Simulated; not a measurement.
Ge (Fd-3m, No. 227): the geometry given to an electronic-structure calculation, possibly off equilibrium.

```cif
data_structure
_symmetry_space_group_name_H-M 'P 1'
_symmetry_Int_Tables_number 1
_cell_length_a 5.7596
_cell_length_b 5.7596
_cell_length_c 5.7596
_cell_angle_alpha 90.000
_cell_angle_beta 90.000
_cell_angle_gamma 90.000
_cell_volume 191.06
loop_
_atom_site_label
_atom_site_type_symbol
_atom_site_fract_x
_atom_site_fract_y
_atom_site_fract_z
_atom_site_occupancy
Ge1 Ge 0.50000 0.00000 0.50000 1
Ge2 Ge 0.25000 0.25000 0.25000 1
Ge3 Ge 0.50000 0.50000 0.00000 1
Ge4 Ge 0.25000 0.75000 0.75000 1
Ge5 Ge 0.00000 0.00000 0.00000 1
Ge6 Ge 0.75000 0.25000 0.75000 1
Ge7 Ge 0.00000 0.50000 0.50000 1
Ge8 Ge 0.75000 0.75000 0.25000 1
```

What will a dark-field STEM-like image along [001] show? Simulated incoherent Z contrast: every atom adds Z^1.7 spread by a probe of 1.30 Å full width; channelling and multiple scattering are left out. Shot noise was added.

Answer. The columns repeat on a square net with a repeat of 2.04 Å (plane group p4mm). All columns are alike (Ge). The shortest distance between visible columns is 2.04 Å in projection. Along the beam the structure repeats every 5.76 Å (by the cell; the image doesn't show it).

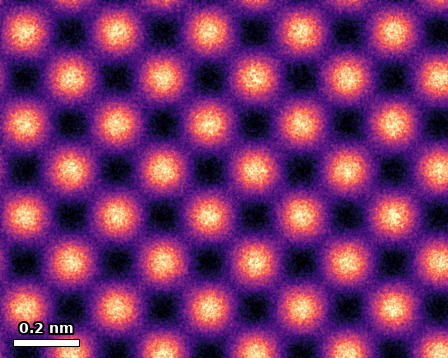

The simulated image.

A run of the calculation behind this (2 atoms in its input, 3 SCF iterations) took 35 s on 4 threads (processor not recorded). The program was a development build.
